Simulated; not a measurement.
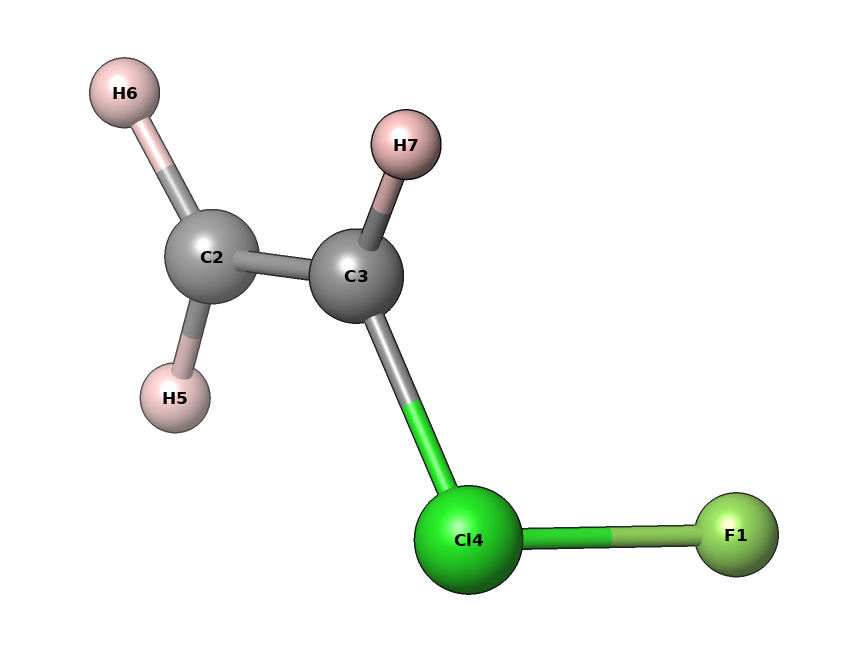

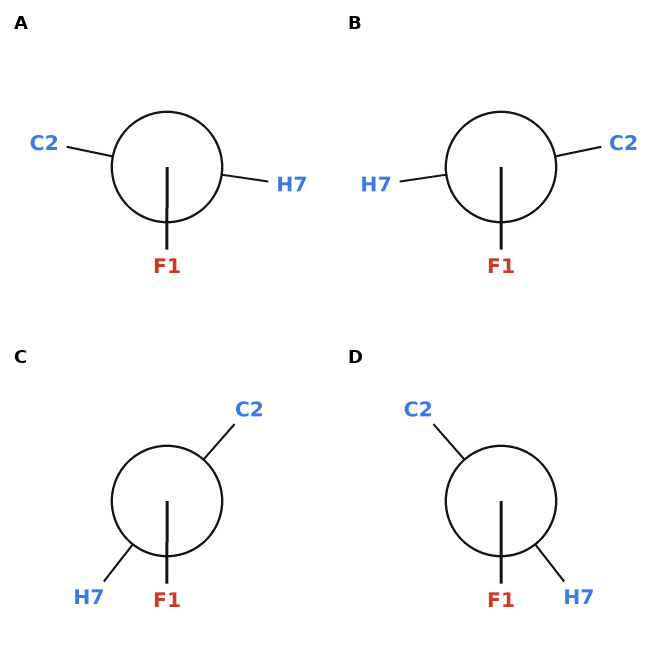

Depth is shown by fading: the farther an atom, the more it takes the colour of the background. Bonds that would overlap in a projection are set slightly apart. Charge +1, singlet. The geometry was computed by an optimisation with PBE-D4/def2-SVP. No frequency run is at hand to confirm it as a minimum.

Q: Which Newman projection shows the view along Cl4–C3, with Cl4 in front?

A: A. The torsion angle F1–Cl4–C3–C2 is 101°, anticlinal.

Run time: the run behind this (7 atoms in its input) needed 19 s of wall time on 2 threads of Arm Neoverse V1. The host was shared with other jobs. The program was a development build.
